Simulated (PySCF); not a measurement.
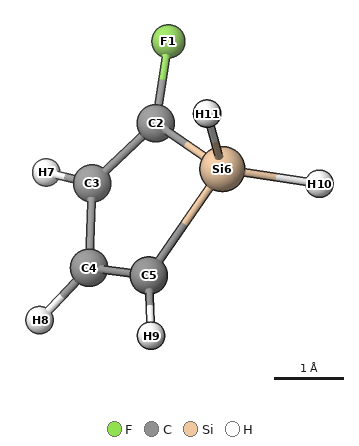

**Figure 1.** The structure as given in the input (ball-and-stick view, seen at an oblique angle; atoms are numbered from 1 in the order of the input). Bond lengths as drawn: C–C 1.34 to 1.45 Å, C–F 1.35 Å, C–H 1.08 Å, C–Si 1.88 to 1.90 Å and H–Si 1.46 Å.

## C₄H₅FSi: NMR shielding calculation

C₄H₅FSi, SMILES FC1=CC=C[SiH2]1, computed with GIAO PBE0/MINI NMR shielding, non-relativistic, gas phase (PySCF 2.14.0).

The geometry comes from this level: GFN2-xTB. It belongs to a series of runs on one base structure; here: PBE0/MINI; grid level 4; guess vsap. Figures and captions count atoms from 1; the log counts them from 0 in places.

### The input
```
{"job": {"kind": "nmr", "xc": "PBE0", "basis": "MINI", "pop": false, "grid": 4, "scf": {"guess": "vsap"}}, "charge": 0, "multiplicity": 1}
F     -2.112835     1.504565    -0.352107
C     -0.995562     0.773285    -0.162580
C      0.180058     1.332518     0.140632
C      1.265743     0.379288     0.306140
C      0.971623    -0.917683     0.140785
Si    -0.854443    -1.120711    -0.277869
H      0.343549     2.392426     0.258902
H      2.251250     0.748388     0.552392
H      1.716734    -1.688360     0.245076
H     -1.642858    -1.792685     0.752421
H     -1.117835    -1.608360    -1.629755
```

The first line tells a small driver script what to run in PySCF; the rest is the geometry in Å.

Run on 1 CPU thread, shared host.

Command:
```bash
OMP_NUM_THREADS=1 python <driver script> task.json out
```

### Log
```
final grid: 250728 points
cycle   1  E = -540.4674708385  dE = -8.700e-02  |g| = 9.133e-01  |ddm| = 3.888e+00
cycle   2  E = -540.0888708398  dE =  3.786e-01  |g| = 1.446e+00  |ddm| = 4.107e+00
cycle   3  E = -540.8110620356  dE = -7.222e-01  |g| = 1.751e-01  |ddm| = 2.460e+00
cycle   4  E = -540.8247260269  dE = -1.366e-02  |g| = 5.830e-02  |ddm| = 5.337e-01
cycle   5  E = -540.8259368216  dE = -1.211e-03  |g| = 2.427e-02  |ddm| = 1.431e-01
cycle   6  E = -540.8261207576  dE = -1.839e-04  |g| = 4.042e-03  |ddm| = 3.951e-02
cycle   7  E = -540.8261265098  dE = -5.752e-06  |g| = 7.546e-04  |ddm| = 7.885e-03
cycle   8  E = -540.8261267345  dE = -2.247e-07  |g| = 2.763e-04  |ddm| = 1.894e-03
cycle   9  E = -540.8261267575  dE = -2.299e-08  |g| = 1.008e-04  |ddm| = 5.659e-04
cycle  10  E = -540.8261267613  dE = -3.776e-09  |g| = 1.197e-05  |ddm| = 1.807e-04
cycle  11  E = -540.8261267613  dE = -5.662e-11  |g| = 1.034e-06  |ddm| = 2.725e-05
converged SCF energy = -540.8261267613

GIAO shielding tensors (ppm)
atom      isotropic    diamagn.    paramagn.     s11        s22        s33       span
  0 F      241.750     456.887    -215.137     30.245    153.804    541.199    510.955
  1 C       83.573     247.447    -163.873     30.148     89.473    131.099    100.951
  2 C      114.583     246.931    -132.347     30.338    126.485    186.928    156.590
  3 C       99.268     245.343    -146.075     14.518     96.314    186.973    172.455
  4 C      127.556     244.955    -117.399     44.738    133.272    204.657    159.919
  5 Si     678.497     873.723    -195.227    625.559    667.215    742.715    117.156
  6 H       23.771      28.417      -4.646     20.814     21.667     28.830      8.016
  7 H       23.229      28.121      -4.892     20.771     21.909     27.007      6.236
  8 H       24.827      27.875      -3.047     22.330     23.967     28.185      5.856
  9 H       27.441      27.541      -0.100     23.461     24.703     34.158     10.697
 10 H       27.440      27.546      -0.106     23.459     24.703     34.157     10.698
```

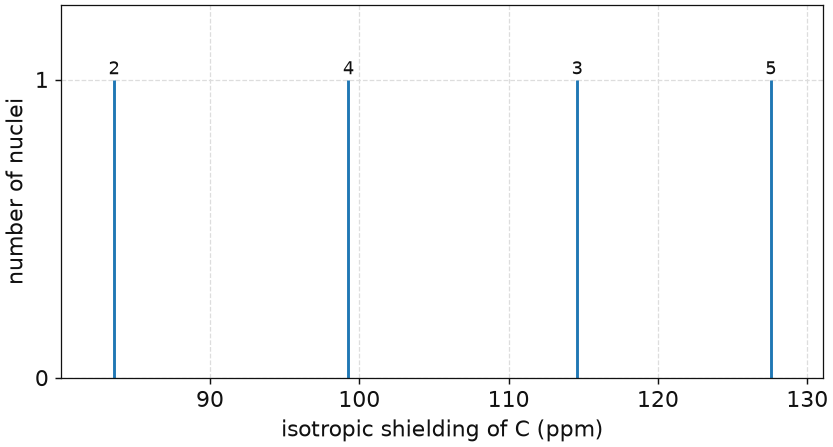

**Figure 2.** Isotropic shieldings of the carbon nuclei in this fixed geometry, labelled by atom number; shielding grows to the right, so chemical shift grows to the left. The least shielded is C2 (83.6 ppm), the most shielded C5 (127.6 ppm).

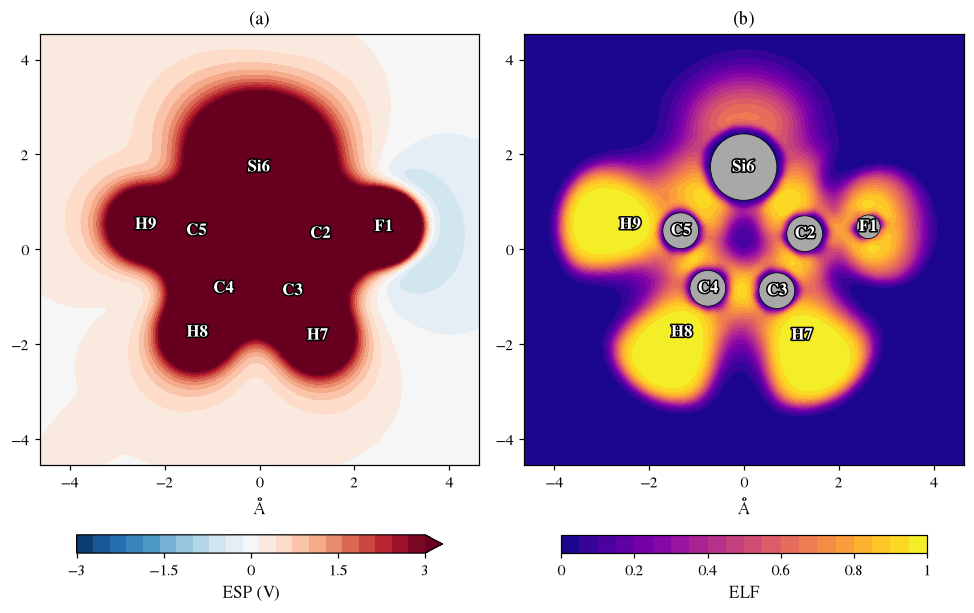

**Figure 3.** (a) molecular electrostatic potential; (b) electron localisation function on the plane of atoms C2, C3 and C4. Grey discs, where drawn, cover atomic cores. Atoms in the plane: F, C, Si and H. C–C (1.34 Å): the ELF peaks at about 0.90 between the atoms (a multiple bond by its length, whose ELF region spreads away from the axis). C–H (1.08 Å): the ELF climbs to about 1 towards the hydrogen, as it does in any bond to H (a covalent bond by its length). C–C (1.45 Å): the ELF peaks at about 0.90 between the atoms, as expected for localised, shared-pair bonding.

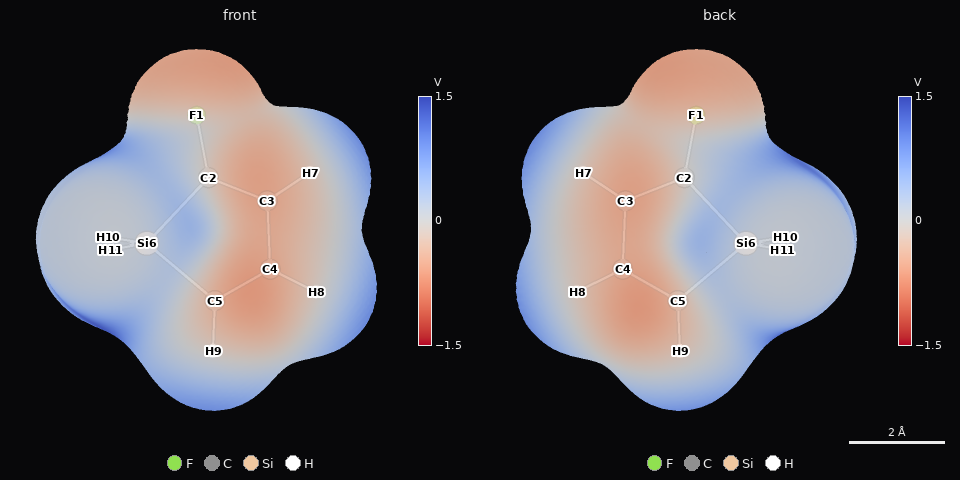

**Figure 4.** The molecular electrostatic potential painted on the density surface at 0.002 e/bohr³, seen face on and from behind; the colour scale runs from red (negative) to blue (positive). Its dipole moment is 0.92 D.

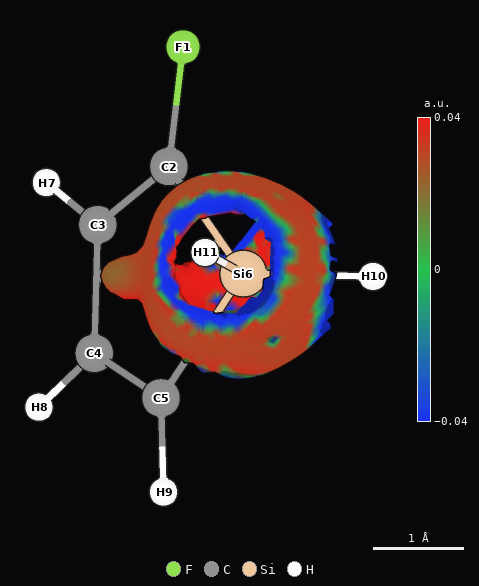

**Figure 5.** Non-covalent interaction (NCI) plot: the surface where the reduced density gradient is 0.5, for densities under 0.05 a.u., coloured by sign(λ₂)ρ; seen at an oblique angle.

### Results in brief

```json
{"quantity": "outcome", "value": "converged"}
{"quantity": "total energy", "value": "−540.826127 hartree"}
{"quantity": "HOMO", "value": "−8.44 eV"}
{"quantity": "LUMO", "value": "−3.08 eV"}
{"quantity": "dipole moment", "value": "0.92 D"}
{"quantity": "isotropic shielding, F", "value": "241.7 ppm"}
{"quantity": "isotropic shielding, C", "value": "83.6 to 127.6 ppm"}
{"quantity": "isotropic shielding, Si", "value": "678.5 ppm"}
{"quantity": "isotropic shielding, H", "value": "23.2 to 27.4 ppm"}
{"quantity": "wall time", "value": "8.1 s"}
{"quantity": "peak memory", "value": "0.45 GiB"}
```

Settings chosen away from the usual ones: PBE0/MINI; grid level 4; guess vsap.

Hardware used: one thread of Arm Neoverse V2. The machine was shared with other jobs.
